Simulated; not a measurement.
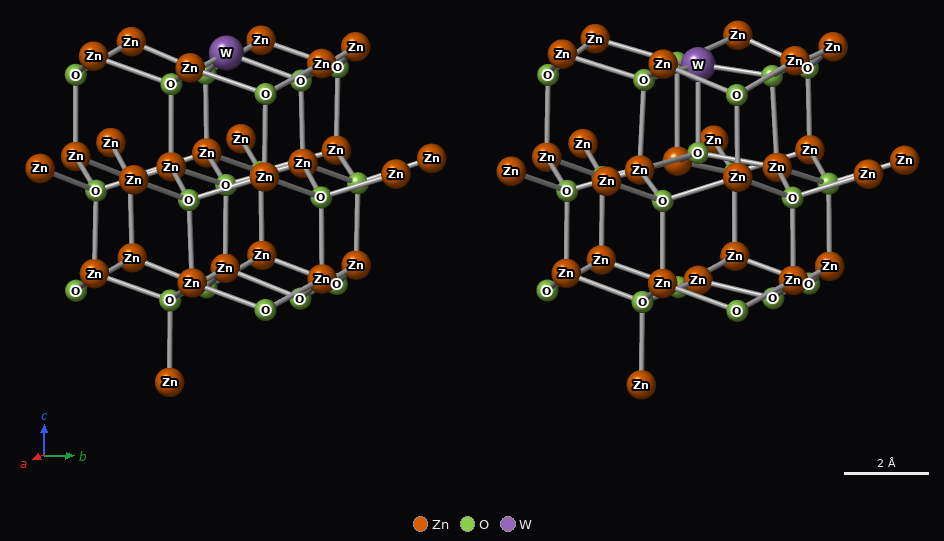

Two geometries of a defect cell of composition Zn47O48W (cell charge +1), drawn at one scale. One is the start of a relaxation, the other its converged end. Style: ball-and-stick. Shown: the atoms within 5.0 Å of the atom that moves most (axes of the cell of the calculation (origin shifted)), slightly off an axis.

These are results of an electronic-structure code, DFT, PBEsol, PAW, plane waves, not measurements. (plane-wave cutoff 420 eV; k-point mesh 1 × 1 × 1; mesh shifted by (0.25, 0.25, 0.25); collinear spin; atoms relaxed in a fixed cell; force threshold 0.03 eV/Å; at most 80 steps)

Q: Which one is relaxed?

A: The right one is the relaxed one. The atoms of the start lie slightly off their symmetric places, so part of the fall in energy undoes that. After 16 geometry steps the energy has fallen by 1.990 eV per cell of the calculation. Largest force component: 1.6 eV/Å at the start, 0.015 eV/Å at the end. An O atom moves most: 0.77 Å along +c. Largest moves by element: O 0.77 Å, W 0.30 Å, Zn 0.29 Å. The cell doesn't change. Among the contacts that change: O–Zn 2.001 → 3.064 Å, O–W 3.179 → 2.125 Å, O–Zn 1.914 → 2.372 Å, O–Zn 1.995 → 2.204 Å. New bonds form, among them: O–W (3.18 → 2.12 Å). Bonds break, among them: O–Zn (2.00 → 3.06 Å). Among the angles between lasting bonds that change: O–Zn–O 106.5° → 77.7°, O–Zn–O 107.1° → 78.9°, O–Zn–O 105.7° → 78.6°. The run took 26 s on 1 × NVIDIA GB200 with 8 threads of Arm Neoverse-V2, peak memory 2.2 GiB.

Limits of the set-up: the cell is charged, on a uniform background, and energies carry no finite-size correction.
